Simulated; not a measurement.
# Molecular dynamics, with input and output: CH5BO (part 1 of 2)

CH5BO, computed with RKS B3LYP/cc-pVDZ.

It belongs to a series of runs on one base structure; here: dynamics from the last frame of an earlier run. Figures and captions count atoms from 1; the log counts them from 0 in places.

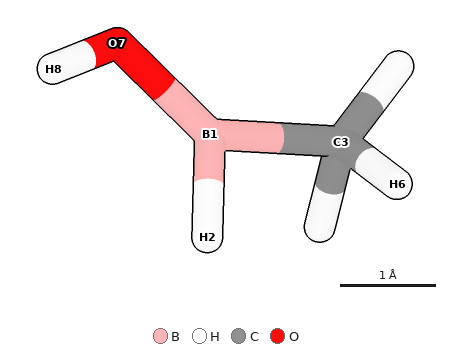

The input geometry (stick view, seen at a tilt; atoms are numbered from 1 in the order of the input). Bond lengths as drawn: B–C 1.63 Å, B–H 1.21 Å, B–O 1.40 Å, C–H 1.12 to 1.16 Å and H–O 0.94 Å.

## Input
```yaml
crystal:
  periodic: [false, false, false]
  atoms:
    - { symbol: B, position_ang: [0.016535, -0.203507, -0.23574] }
    - { symbol: H, position_ang: [0.222151, -0.438559, 0.929572] }
    - { symbol: C, position_ang: [1.527493, 0.033017, -0.813023] }
    - { symbol: H, position_ang: [2.018175, -0.990425, -0.584512] }
    - { symbol: H, position_ang: [1.933299, 0.417732, -1.832311] }
    - { symbol: H, position_ang: [1.826583, 0.681825, 0.04681] }
    - { symbol: O, position_ang: [-1.294285, -0.112652, -0.721291] }
    - { symbol: H, position_ang: [-1.974719, -0.292181, -0.103597] }
basis:
  gaussian: { orbitals: cc-pVDZ }
hamiltonian:
  xc: b3lyp
md:
  timestep: 0.5
  n_steps: 166
  ensemble: nve
  temperature: 3000.0
  initial_velocities: maxwell_boltzmann
  seed: 687138
```

Command:
```bash
dft run input.yaml --threads 1 --pin off --max-ram 2048MiB --backend cpu --events-out ev --progress --plain --runs-dir out
```

## Output
```
Engine: dft, aarch64-unknown-linux-gnu
Functional definition: B3LYP
  parameter a0 = 0.2
  parameter ax = 0.72
  parameter ac = 0.81
  exchange = (1 - a0 - ax)*slater_x + ax*b88_x + a0*exact_x
  correlation = (1 - ac)*vwn_rpa_c + ac*lyp_c
707 factors; integrals over basis functions are off by at most 3.7e-4 eV
mean field evaluation 1: about -3836.2990 eV, gradient 5.7e1 eV
mean field evaluation 2: about -3829.6054 eV, gradient 8.0e1 eV
mean field evaluation 4: about -3842.8788 eV, gradient 3.0e0 eV
mean field evaluation 8: about -3842.8999 eV, gradient 1.9e-2 eV
mean field -3842.89987774 eV, -141.2239656959 hartree, gradient 6.7e-5 eV, S^2 0.000000; 0 other end points of the search recorded, 0 dependent functions left out
the calculation of the forces begins
reference -3842.90008011 eV, -141.2239731327 hartree; 12, 12 occupied and 55, 55 virtual orbitals, 707 factors
md step     0: t =     0.00 fs  T =  3000.0 K  F+E_penalty+E_count = -3842.89987774 eV  E_kin = 2.326680 eV  conserved = -3840.57319776 eV  (22 SCF iters)
these checks for a lower state are left out or cut short: starts, cluster_reference, orbital_swaps, neighbouring_geometries, increment
707 factors; integrals over basis functions are off by at most 4.4e-4 eV
mean field evaluation 16: about -3842.9397 eV, gradient 3.8e-2 eV
mean field -3842.93965795 eV, -141.2254275915 hartree, gradient 2.2e-5 eV, S^2 0.000000; 0 other end points of the search recorded, 0 dependent functions left out
the calculation of the forces begins
reference -3842.93986112 eV, -141.2254350579 hartree; 12, 12 occupied and 55, 55 virtual orbitals, 707 factors
md step     1: t =     0.50 fs  T =  3050.9 K  F+E_penalty+E_count = -3842.93965795 eV  E_kin = 2.366119 eV  conserved = -3840.57353851 eV  (24 SCF iters)
[... from here on the SCF iterations and repeated set-up lines of each step are left out, up to the last step ...]
md step     2: t =     1.00 fs  T =  2973.3 K  F+E_penalty+E_count = -3842.87724267 eV  E_kin = 2.305961 eV  conserved = -3840.57128192 eV  (24 SCF iters)
md step     3: t =     1.50 fs  T =  2804.0 K  F+E_penalty+E_count = -3842.74293685 eV  E_kin = 2.174706 eV  conserved = -3840.56823088 eV  (24 SCF iters)
md step     4: t =     2.00 fs  T =  2598.9 K  F+E_penalty+E_count = -3842.58110487 eV  E_kin = 2.015602 eV  conserved = -3840.56550303 eV  (24 SCF iters)
md step     5: t =     2.50 fs  T =  2409.6 K  F+E_penalty+E_count = -3842.43246133 eV  E_kin = 1.868795 eV  conserved = -3840.56366587 eV  (24 SCF iters)
md step     6: t =     3.00 fs  T =  2271.7 K  F+E_penalty+E_count = -3842.32479948 eV  E_kin = 1.761842 eV  conserved = -3840.56295772 eV  (23 SCF iters)
md step     7: t =     3.50 fs  T =  2199.5 K  F+E_penalty+E_count = -3842.26916283 eV  E_kin = 1.705856 eV  conserved = -3840.56330725 eV  (24 SCF iters)
md step     8: t =     4.00 fs  T =  2187.2 K  F+E_penalty+E_count = -3842.26072202 eV  E_kin = 1.696323 eV  conserved = -3840.56439947 eV  (24 SCF iters)
md step     9: t =     4.50 fs  T =  2214.3 K  F+E_penalty+E_count = -3842.28319691 eV  E_kin = 1.717300 eV  conserved = -3840.56589716 eV  (24 SCF iters)
md step    10: t =     5.00 fs  T =  2251.5 K  F+E_penalty+E_count = -3842.31380903 eV  E_kin = 1.746178 eV  conserved = -3840.56763119 eV  (24 SCF iters)
md step    11: t =     5.50 fs  T =  2265.3 K  F+E_penalty+E_count = -3842.32634113 eV  E_kin = 1.756848 eV  conserved = -3840.56949284 eV  (24 SCF iters)
md step    12: t =     6.00 fs  T =  2221.9 K  F+E_penalty+E_count = -3842.29414386 eV  E_kin = 1.723235 eV  conserved = -3840.57090859 eV  (24 SCF iters)
md step    13: t =     6.50 fs  T =  2102.0 K  F+E_penalty+E_count = -3842.20052295 eV  E_kin = 1.630245 eV  conserved = -3840.57027832 eV  (24 SCF iters)
md step    14: t =     7.00 fs  T =  1929.4 K  F+E_penalty+E_count = -3842.06240057 eV  E_kin = 1.496379 eV  conserved = -3840.56602184 eV  (24 SCF iters)
md step    15: t =     7.50 fs  T =  1789.9 K  F+E_penalty+E_count = -3841.94849960 eV  E_kin = 1.388186 eV  conserved = -3840.56031337 eV  (24 SCF iters)
md step    16: t =     8.00 fs  T =  1783.5 K  F+E_penalty+E_count = -3841.94260866 eV  E_kin = 1.383209 eV  conserved = -3840.55939945 eV  (24 SCF iters)
md step    17: t =     8.50 fs  T =  1925.0 K  F+E_penalty+E_count = -3842.05771877 eV  E_kin = 1.492917 eV  conserved = -3840.56480203 eV  (24 SCF iters)
md step    18: t =     9.00 fs  T =  2121.9 K  F+E_penalty+E_count = -3842.21614530 eV  E_kin = 1.645657 eV  conserved = -3840.57048855 eV  (24 SCF iters)
md step    19: t =     9.50 fs  T =  2267.1 K  F+E_penalty+E_count = -3842.33040866 eV  E_kin = 1.758279 eV  conserved = -3840.57212992 eV  (24 SCF iters)
md step    20: t =    10.00 fs  T =  2317.8 K  F+E_penalty+E_count = -3842.36819441 eV  E_kin = 1.797602 eV  conserved = -3840.57059219 eV  (24 SCF iters)
md step    21: t =    10.50 fs  T =  2292.9 K  F+E_penalty+E_count = -3842.34640644 eV  E_kin = 1.778252 eV  conserved = -3840.56815481 eV  (24 SCF iters)
md step    22: t =    11.00 fs  T =  2235.0 K  F+E_penalty+E_count = -3842.29944077 eV  E_kin = 1.733356 eV  conserved = -3840.56608468 eV  (24 SCF iters)
md step    23: t =    11.50 fs  T =  2184.3 K  F+E_penalty+E_count = -3842.25874428 eV  E_kin = 1.694061 eV  conserved = -3840.56468333 eV  (24 SCF iters)
md step    24: t =    12.00 fs  T =  2169.4 K  F+E_penalty+E_count = -3842.24642584 eV  E_kin = 1.682519 eV  conserved = -3840.56390734 eV  (24 SCF iters)
md step    25: t =    12.50 fs  T =  2206.2 K  F+E_penalty+E_count = -3842.27476481 eV  E_kin = 1.711014 eV  conserved = -3840.56375090 eV  (24 SCF iters)
md step    26: t =    13.00 fs  T =  2297.1 K  F+E_penalty+E_count = -3842.34586095 eV  E_kin = 1.781526 eV  conserved = -3840.56433468 eV  (24 SCF iters)
md step    27: t =    13.50 fs  T =  2429.3 K  F+E_penalty+E_count = -3842.44988410 eV  E_kin = 1.884071 eV  conserved = -3840.56581270 eV  (24 SCF iters)
md step    28: t =    14.00 fs  T =  2572.3 K  F+E_penalty+E_count = -3842.56320630 eV  E_kin = 1.995004 eV  conserved = -3840.56820272 eV  (23 SCF iters)
md step    29: t =    14.50 fs  T =  2679.2 K  F+E_penalty+E_count = -3842.64902286 eV  E_kin = 2.077869 eV  conserved = -3840.57115417 eV  (23 SCF iters)
md step    30: t =    15.00 fs  T =  2695.6 K  F+E_penalty+E_count = -3842.66416426 eV  E_kin = 2.090592 eV  conserved = -3840.57357198 eV  (23 SCF iters)
md step    31: t =    15.50 fs  T =  2583.9 K  F+E_penalty+E_count = -3842.57734894 eV  E_kin = 2.003956 eV  conserved = -3840.57339259 eV  (23 SCF iters)
md step    32: t =    16.00 fs  T =  2360.5 K  F+E_penalty+E_count = -3842.39967699 eV  E_kin = 1.830718 eV  conserved = -3840.56895917 eV  (23 SCF iters)
md step    33: t =    16.50 fs  T =  2116.2 K  F+E_penalty+E_count = -3842.20387692 eV  E_kin = 1.641254 eV  conserved = -3840.56262330 eV  (24 SCF iters)
md step    34: t =    17.00 fs  T =  1965.1 K  F+E_penalty+E_count = -3842.08466383 eV  E_kin = 1.524088 eV  conserved = -3840.56057562 eV  (24 SCF iters)
md step    35: t =    17.50 fs  T =  1944.2 K  F+E_penalty+E_count = -3842.07223789 eV  E_kin = 1.507828 eV  conserved = -3840.56441029 eV  (24 SCF iters)
md step    36: t =    18.00 fs  T =  1988.0 K  F+E_penalty+E_count = -3842.11057941 eV  E_kin = 1.541811 eV  conserved = -3840.56876804 eV  (23 SCF iters)
md step    37: t =    18.50 fs  T =  2011.7 K  F+E_penalty+E_count = -3842.13002565 eV  E_kin = 1.560184 eV  conserved = -3840.56984190 eV  (24 SCF iters)
md step    38: t =    19.00 fs  T =  1981.8 K  F+E_penalty+E_count = -3842.10546344 eV  E_kin = 1.537029 eV  conserved = -3840.56843492 eV  (24 SCF iters)
md step    39: t =    19.50 fs  T =  1914.1 K  F+E_penalty+E_count = -3842.05097458 eV  E_kin = 1.484474 eV  conserved = -3840.56650032 eV  (25 SCF iters)
md step    40: t =    20.00 fs  T =  1840.8 K  F+E_penalty+E_count = -3841.99263138 eV  E_kin = 1.427621 eV  conserved = -3840.56500992 eV  (24 SCF iters)
md step    41: t =    20.50 fs  T =  1790.1 K  F+E_penalty+E_count = -3841.95241608 eV  E_kin = 1.388317 eV  conserved = -3840.56409958 eV  (24 SCF iters)
md step    42: t =    21.00 fs  T =  1780.4 K  F+E_penalty+E_count = -3841.94447657 eV  E_kin = 1.380823 eV  conserved = -3840.56365318 eV  (24 SCF iters)
md step    43: t =    21.50 fs  T =  1821.1 K  F+E_penalty+E_count = -3841.97596458 eV  E_kin = 1.412373 eV  conserved = -3840.56359207 eV  (24 SCF iters)
md step    44: t =    22.00 fs  T =  1913.4 K  F+E_penalty+E_count = -3842.04788957 eV  E_kin = 1.483962 eV  conserved = -3840.56392710 eV  (24 SCF iters)
md step    45: t =    22.50 fs  T =  2050.3 K  F+E_penalty+E_count = -3842.15489102 eV  E_kin = 1.590158 eV  conserved = -3840.56473293 eV  (23 SCF iters)
md step    46: t =    23.00 fs  T =  2215.3 K  F+E_penalty+E_count = -3842.28421856 eV  E_kin = 1.718121 eV  conserved = -3840.56609749 eV  (24 SCF iters)
md step    47: t =    23.50 fs  T =  2381.2 K  F+E_penalty+E_count = -3842.41477591 eV  E_kin = 1.846779 eV  conserved = -3840.56799697 eV  (24 SCF iters)
md step    48: t =    24.00 fs  T =  2512.1 K  F+E_penalty+E_count = -3842.51831284 eV  E_kin = 1.948318 eV  conserved = -3840.56999494 eV  (24 SCF iters)
md step    49: t =    24.50 fs  T =  2574.1 K  F+E_penalty+E_count = -3842.56720204 eV  E_kin = 1.996349 eV  conserved = -3840.57085335 eV  (24 SCF iters)
md step    50: t =    25.00 fs  T =  2558.6 K  F+E_penalty+E_count = -3842.55327362 eV  E_kin = 1.984344 eV  conserved = -3840.56892998 eV  (23 SCF iters)
md step    51: t =    25.50 fs  T =  2507.2 K  F+E_penalty+E_count = -3842.50911145 eV  E_kin = 1.944447 eV  conserved = -3840.56466447 eV  (23 SCF iters)
md step    52: t =    26.00 fs  T =  2494.2 K  F+E_penalty+E_count = -3842.49690945 eV  E_kin = 1.934374 eV  conserved = -3840.56253588 eV  (22 SCF iters)
md step    53: t =    26.50 fs  T =  2552.5 K  F+E_penalty+E_count = -3842.54565642 eV  E_kin = 1.979644 eV  conserved = -3840.56601255 eV  (24 SCF iters)
md step    54: t =    27.00 fs  T =  2624.1 K  F+E_penalty+E_count = -3842.60678010 eV  E_kin = 2.035131 eV  conserved = -3840.57164866 eV  (24 SCF iters)
md step    55: t =    27.50 fs  T =  2612.3 K  F+E_penalty+E_count = -3842.60020355 eV  E_kin = 2.026025 eV  conserved = -3840.57417851 eV  (24 SCF iters)
md step    56: t =    28.00 fs  T =  2468.7 K  F+E_penalty+E_count = -3842.48729657 eV  E_kin = 1.914606 eV  conserved = -3840.57269042 eV  (24 SCF iters)
md step    57: t =    28.50 fs  T =  2216.2 K  F+E_penalty+E_count = -3842.28799127 eV  E_kin = 1.718809 eV  conserved = -3840.56918215 eV  (24 SCF iters)
md step    58: t =    29.00 fs  T =  1919.6 K  F+E_penalty+E_count = -3842.05438261 eV  E_kin = 1.488773 eV  conserved = -3840.56560969 eV  (24 SCF iters)
md step    59: t =    29.50 fs  T =  1648.1 K  F+E_penalty+E_count = -3841.84129242 eV  E_kin = 1.278214 eV  conserved = -3840.56307837 eV  (24 SCF iters)
md step    60: t =    30.00 fs  T =  1452.4 K  F+E_penalty+E_count = -3841.68841348 eV  E_kin = 1.126420 eV  conserved = -3840.56199388 eV  (24 SCF iters)
md step    61: t =    30.50 fs  T =  1355.3 K  F+E_penalty+E_count = -3841.61333605 eV  E_kin = 1.051121 eV  conserved = -3840.56221550 eV  (24 SCF iters)
md step    62: t =    31.00 fs  T =  1353.8 K  F+E_penalty+E_count = -3841.61320416 eV  E_kin = 1.049954 eV  conserved = -3840.56324997 eV  (24 SCF iters)
md step    63: t =    31.50 fs  T =  1427.8 K  F+E_penalty+E_count = -3841.67191367 eV  E_kin = 1.107334 eV  conserved = -3840.56457959 eV  (24 SCF iters)
md step    64: t =    32.00 fs  T =  1550.0 K  F+E_penalty+E_count = -3841.76800669 eV  E_kin = 1.202080 eV  conserved = -3840.56592718 eV  (24 SCF iters)
md step    65: t =    32.50 fs  T =  1691.7 K  F+E_penalty+E_count = -3841.87929553 eV  E_kin = 1.312018 eV  conserved = -3840.56727764 eV  (24 SCF iters)
md step    66: t =    33.00 fs  T =  1824.5 K  F+E_penalty+E_count = -3841.98370684 eV  E_kin = 1.415024 eV  conserved = -3840.56868240 eV  (24 SCF iters)
md step    67: t =    33.50 fs  T =  1920.1 K  F+E_penalty+E_count = -3842.05912883 eV  E_kin = 1.489182 eV  conserved = -3840.56994671 eV  (24 SCF iters)
md step    68: t =    34.00 fs  T =  1955.4 K  F+E_penalty+E_count = -3842.08684394 eV  E_kin = 1.516520 eV  conserved = -3840.57032387 eV  (23 SCF iters)
md step    69: t =    34.50 fs  T =  1926.3 K  F+E_penalty+E_count = -3842.06259962 eV  E_kin = 1.493957 eV  conserved = -3840.56864262 eV  (24 SCF iters)
md step    70: t =    35.00 fs  T =  1866.5 K  F+E_penalty+E_count = -3842.01227024 eV  E_kin = 1.447614 eV  conserved = -3840.56465641 eV  (24 SCF iters)
md step    71: t =    35.50 fs  T =  1845.9 K  F+E_penalty+E_count = -3841.99252329 eV  E_kin = 1.431577 eV  conserved = -3840.56094589 eV  (24 SCF iters)
md step    72: t =    36.00 fs  T =  1924.0 K  F+E_penalty+E_count = -3842.05355204 eV  E_kin = 1.492169 eV  conserved = -3840.56138319 eV  (24 SCF iters)
md step    73: t =    36.50 fs  T =  2091.3 K  F+E_penalty+E_count = -3842.18791140 eV  E_kin = 1.621952 eV  conserved = -3840.56595975 eV  (23 SCF iters)
md step    74: t =    37.00 fs  T =  2269.7 K  F+E_penalty+E_count = -3842.33085920 eV  E_kin = 1.760252 eV  conserved = -3840.57060749 eV  (23 SCF iters)
md step    75: t =    37.50 fs  T =  2375.2 K  F+E_penalty+E_count = -3842.41452530 eV  E_kin = 1.842088 eV  conserved = -3840.57243692 eV  (24 SCF iters)
md step    76: t =    38.00 fs  T =  2370.0 K  F+E_penalty+E_count = -3842.40971614 eV  E_kin = 1.838094 eV  conserved = -3840.57162245 eV  (24 SCF iters)
md step    77: t =    38.50 fs  T =  2265.4 K  F+E_penalty+E_count = -3842.32645968 eV  E_kin = 1.756930 eV  conserved = -3840.56952934 eV  (24 SCF iters)
md step    78: t =    39.00 fs  T =  2099.3 K  F+E_penalty+E_count = -3842.19538214 eV  E_kin = 1.628156 eV  conserved = -3840.56722646 eV  (24 SCF iters)
md step    79: t =    39.50 fs  T =  1916.4 K  F+E_penalty+E_count = -3842.05151863 eV  E_kin = 1.486256 eV  conserved = -3840.56526286 eV  (24 SCF iters)
md step    80: t =    40.00 fs  T =  1755.5 K  F+E_penalty+E_count = -3841.92536500 eV  E_kin = 1.361490 eV  conserved = -3840.56387476 eV  (24 SCF iters)
md step    81: t =    40.50 fs  T =  1644.8 K  F+E_penalty+E_count = -3841.83876610 eV  E_kin = 1.275609 eV  conserved = -3840.56315738 eV  (24 SCF iters)
md step    82: t =    41.00 fs  T =  1598.8 K  F+E_penalty+E_count = -3841.80312988 eV  E_kin = 1.239975 eV  conserved = -3840.56315510 eV  (24 SCF iters)
md step    83: t =    41.50 fs  T =  1617.7 K  F+E_penalty+E_count = -3841.81853796 eV  E_kin = 1.254615 eV  conserved = -3840.56392265 eV  (24 SCF iters)
md step    84: t =    42.00 fs  T =  1685.8 K  F+E_penalty+E_count = -3841.87293910 eV  E_kin = 1.307416 eV  conserved = -3840.56552280 eV  (24 SCF iters)
md step    85: t =    42.50 fs  T =  1771.4 K  F+E_penalty+E_count = -3841.94170300 eV  E_kin = 1.373837 eV  conserved = -3840.56786620 eV  (24 SCF iters)
md step    86: t =    43.00 fs  T =  1830.6 K  F+E_penalty+E_count = -3841.99012249 eV  E_kin = 1.419776 eV  conserved = -3840.57034652 eV  (24 SCF iters)
md step    87: t =    43.50 fs  T =  1821.5 K  F+E_penalty+E_count = -3841.98413625 eV  E_kin = 1.412660 eV  conserved = -3840.57147575 eV  (24 SCF iters)
md step    88: t =    44.00 fs  T =  1732.7 K  F+E_penalty+E_count = -3841.91326183 eV  E_kin = 1.343835 eV  conserved = -3840.56942704 eV  (24 SCF iters)
md step    89: t =    44.50 fs  T =  1612.4 K  F+E_penalty+E_count = -3841.81504192 eV  E_kin = 1.250528 eV  conserved = -3840.56451379 eV  (24 SCF iters)
md step    90: t =    45.00 fs  T =  1553.2 K  F+E_penalty+E_count = -3841.76554791 eV  E_kin = 1.204567 eV  conserved = -3840.56098096 eV  (24 SCF iters)
md step    91: t =    45.50 fs  T =  1618.3 K  F+E_penalty+E_count = -3841.81750062 eV  E_kin = 1.255062 eV  conserved = -3840.56243852 eV  (24 SCF iters)
md step    92: t =    46.00 fs  T =  1784.9 K  F+E_penalty+E_count = -3841.95079040 eV  E_kin = 1.384301 eV  conserved = -3840.56648892 eV  (24 SCF iters)
md step    93: t =    46.50 fs  T =  1979.2 K  F+E_penalty+E_count = -3842.10391877 eV  E_kin = 1.535023 eV  conserved = -3840.56889625 eV  (24 SCF iters)
md step    94: t =    47.00 fs  T =  2147.1 K  F+E_penalty+E_count = -3842.23420961 eV  E_kin = 1.665235 eV  conserved = -3840.56897415 eV  (24 SCF iters)
md step    95: t =    47.50 fs  T =  2275.3 K  F+E_penalty+E_count = -3842.33290696 eV  E_kin = 1.764625 eV  conserved = -3840.56828181 eV  (24 SCF iters)
md step    96: t =    48.00 fs  T =  2370.1 K  F+E_penalty+E_count = -3842.40598725 eV  E_kin = 1.838152 eV  conserved = -3840.56783498 eV  (24 SCF iters)
md step    97: t =    48.50 fs  T =  2438.6 K  F+E_penalty+E_count = -3842.45890197 eV  E_kin = 1.891310 eV  conserved = -3840.56759230 eV  (24 SCF iters)
md step    98: t =    49.00 fs  T =  2486.3 K  F+E_penalty+E_count = -3842.49549691 eV  E_kin = 1.928295 eV  conserved = -3840.56720184 eV  (24 SCF iters)
md step    99: t =    49.50 fs  T =  2521.3 K  F+E_penalty+E_count = -3842.52203212 eV  E_kin = 1.955456 eV  conserved = -3840.56657640 eV  (24 SCF iters)
md step   100: t =    50.00 fs  T =  2555.6 K  F+E_penalty+E_count = -3842.54801047 eV  E_kin = 1.982042 eV  conserved = -3840.56596831 eV  (23 SCF iters)
md step   101: t =    50.50 fs  T =  2600.1 K  F+E_penalty+E_count = -3842.58231409 eV  E_kin = 2.016525 eV  conserved = -3840.56578908 eV  (23 SCF iters)
md step   102: t =    51.00 fs  T =  2657.1 K  F+E_penalty+E_count = -3842.62710630 eV  E_kin = 2.060706 eV  conserved = -3840.56639992 eV  (23 SCF iters)
md step   103: t =    51.50 fs  T =  2713.9 K  F+E_penalty+E_count = -3842.67270040 eV  E_kin = 2.104785 eV  conserved = -3840.56791587 eV  (24 SCF iters)
md step   104: t =    52.00 fs  T =  2742.1 K  F+E_penalty+E_count = -3842.69656736 eV  E_kin = 2.126625 eV  conserved = -3840.56994224 eV  (24 SCF iters)
md step   105: t =    52.50 fs  T =  2706.8 K  F+E_penalty+E_count = -3842.67050258 eV  E_kin = 2.099261 eV  conserved = -3840.57124156 eV  (24 SCF iters)
md step   106: t =    53.00 fs  T =  2591.8 K  F+E_penalty+E_count = -3842.57999383 eV  E_kin = 2.010063 eV  conserved = -3840.56993072 eV  (24 SCF iters)
md step   107: t =    53.50 fs  T =  2430.1 K  F+E_penalty+E_count = -3842.45024397 eV  E_kin = 1.884723 eV  conserved = -3840.56552134 eV  (24 SCF iters)
md step   108: t =    54.00 fs  T =  2303.8 K  F+E_penalty+E_count = -3842.34834170 eV  E_kin = 1.786753 eV  conserved = -3840.56158911 eV  (24 SCF iters)
md step   109: t =    54.50 fs  T =  2278.9 K  F+E_penalty+E_count = -3842.33025068 eV  E_kin = 1.767461 eV  conserved = -3840.56278955 eV  (24 SCF iters)
md step   110: t =    55.00 fs  T =  2334.6 K  F+E_penalty+E_count = -3842.37847059 eV  E_kin = 1.810590 eV  conserved = -3840.56788044 eV  (24 SCF iters)
md step   111: t =    55.50 fs  T =  2381.6 K  F+E_penalty+E_count = -3842.41878384 eV  E_kin = 1.847043 eV  conserved = -3840.57174080 eV  (24 SCF iters)
md step   112: t =    56.00 fs  T =  2345.0 K  F+E_penalty+E_count = -3842.39089505 eV  E_kin = 1.818651 eV  conserved = -3840.57224385 eV  (24 SCF iters)
md step   113: t =    56.50 fs  T =  2208.1 K  F+E_penalty+E_count = -3842.28300255 eV  E_kin = 1.712535 eV  conserved = -3840.57046759 eV  (24 SCF iters)
md step   114: t =    57.00 fs  T =  2001.7 K  F+E_penalty+E_count = -3842.12017282 eV  E_kin = 1.552409 eV  conserved = -3840.56776369 eV  (24 SCF iters)
md step   115: t =    57.50 fs  T =  1778.8 K  F+E_penalty+E_count = -3841.94439367 eV  E_kin = 1.379540 eV  conserved = -3840.56485370 eV  (24 SCF iters)
md step   116: t =    58.00 fs  T =  1597.8 K  F+E_penalty+E_count = -3841.80164472 eV  E_kin = 1.239203 eV  conserved = -3840.56244149 eV  (24 SCF iters)
md step   117: t =    58.50 fs  T =  1506.2 K  F+E_penalty+E_count = -3841.72963881 eV  E_kin = 1.168177 eV  conserved = -3840.56146144 eV  (24 SCF iters)
md step   118: t =    59.00 fs  T =  1523.1 K  F+E_penalty+E_count = -3841.74362277 eV  E_kin = 1.181272 eV  conserved = -3840.56235100 eV  (24 SCF iters)
md step   119: t =    59.50 fs  T =  1631.9 K  F+E_penalty+E_count = -3841.83009597 eV  E_kin = 1.265635 eV  conserved = -3840.56446099 eV  (24 SCF iters)
md step   120: t =    60.00 fs  T =  1791.4 K  F+E_penalty+E_count = -3841.95603560 eV  E_kin = 1.389335 eV  conserved = -3840.56670071 eV  (24 SCF iters)
md step   121: t =    60.50 fs  T =  1955.1 K  F+E_penalty+E_count = -3842.08485855 eV  E_kin = 1.516286 eV  conserved = -3840.56857266 eV  (24 SCF iters)
md step   122: t =    61.00 fs  T =  2082.1 K  F+E_penalty+E_count = -3842.18499283 eV  E_kin = 1.614825 eV  conserved = -3840.57016770 eV  (24 SCF iters)
```

Time and hardware: the B3LYP/cc-pVDZ dynamics run behind this (8 atoms in its input) took 3.8 min of wall time on one thread of Arm Neoverse V2, with a peak memory of 0.11 GiB. The host was shared, and the program was a development build.
